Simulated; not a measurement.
# YSb: zone-centre modes as displacements

YSb, hexagonal, space group P6₃/mmc (No. 194); a = 5.215 Å and c = 6.044 Å. Drawn are two of the zone-centre modes. The arrows give direction and relative size of each atom's displacement. Modes computed with PBEsol by linear response (a plane-wave cutoff of 420 eV and 10 × 10 × 6 k-points), at the computed lattice constants.

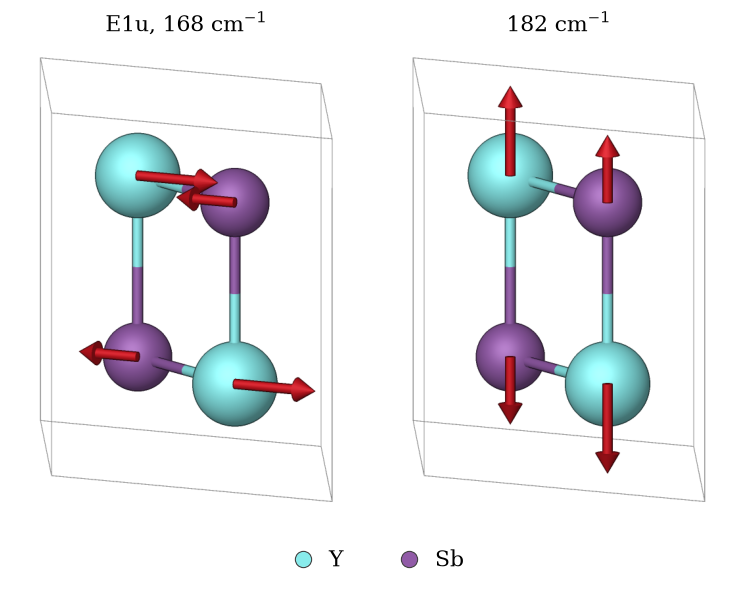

- The E1u mode at 168 cm⁻¹ is twofold, so the motion can also point elsewhere; in it Y has 58 % of the kinetic energy.
- The mode at 182 cm⁻¹: Y has 56 % of the kinetic energy.

This is a hypothetical crystal: its structure was drawn up for calculations, not measured.

Cost of the run (DFPT phonons, PBEsol, YSb, 4 atoms, k-mesh 10×10×6, cutoff 420 eV): 59 s of wall time on 4 threads of Intel Xeon 6975P-C (Granite Rapids), shared host.
